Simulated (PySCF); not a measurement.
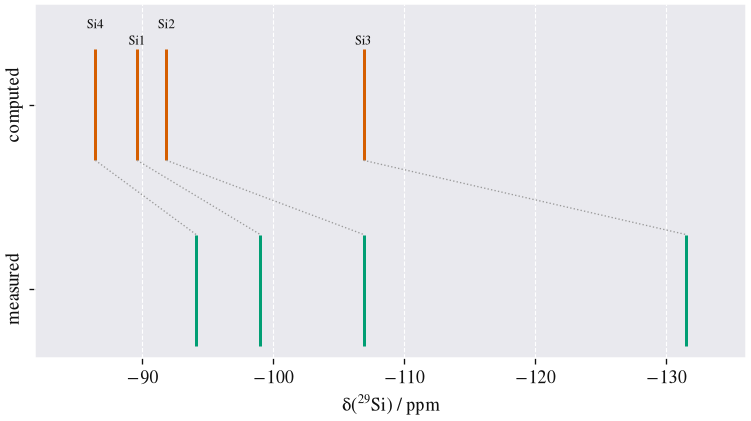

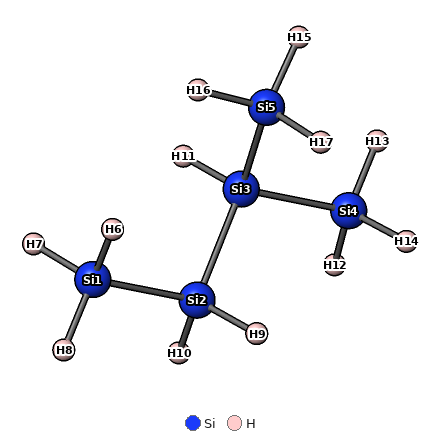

²⁹Si shifts of Si₅H₁₂, SMILES [SiH3][SiH2][SiH]([SiH3])[SiH3] against TMS: GIAO WP04/pcSseg-2 (IEF-PCM chloroform) (PySCF) for one gas-phase conformer (PBE0-D3(BJ)/def2-TZVP, like atoms averaged; labels name one atom of each set) above, published measurements (unstated) below; dotted lines join the same nuclei. Only nuclei with a measured value are shown, one named for each set of like atoms.

Q: Is the order of the signals reproduced?

A: Yes, no dotted lines cross.

Q: Give the values.

A:
```csv
nucleus,computed,measured
Si4,−86.4,−94.1
Si1,−89.6,−99.0
Si2,−91.8,−106.9
Si3,−106.9,−131.5
```

Run time: the WP04/pcSseg-2 NMR shielding run behind this (17 atoms in its input) took 27 s on 2 threads of AMD EPYC 9B45, with a peak memory of 2.7 GiB. The host was shared, so the time is rough.
